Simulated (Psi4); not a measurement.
**How methods differ on GaNH2Cl2 (SMILES [NH2][Ga]([Cl])[Cl])**

GaNH2Cl2: 6 atoms, total charge 0, spin state singlet. SMILES: `[NH2][Ga]([Cl])[Cl]`. The shape was relaxed beforehand at PBE0/def2-TZVP.

Quantity: the HOMO–LUMO gap, in eV. The values are calculated.

```tsv
level	kind	program	value (eV)	CPU time
PBE-D4/def2-TZVPP (density fitting)	GGA	Psi4	4.71	80 s
r2SCAN-D4/def2-TZVPP (density fitting)	meta-GGA	Psi4	5.34	4.2 min
B3LYP-D4/def2-TZVPP (density fitting)	global hybrid	Psi4	6.48	77 s
PBE0-D4/def2-TZVPP (density fitting)	global hybrid	Psi4	7.07	77 s
wB97M-V/def2-TZVPP (density fitting)	range-separated hybrid	Psi4	11.34	4.3 min
```

All-electron rows without a relativistic Hamiltonian named are non-relativistic. The values span 4.71 to 11.34 eV. Orbital gaps aren't excitation energies; they tend to grow with the share of exact exchange. CPU times are rough (shared hosts).

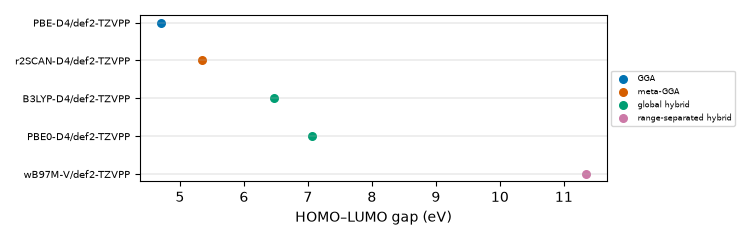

The values of the table, level by level.

Hardware used for the timed runs behind this: 2 threads of Intel Xeon at 2.5 GHz (Skylake/Cascade Lake). The machines were shared with other jobs.
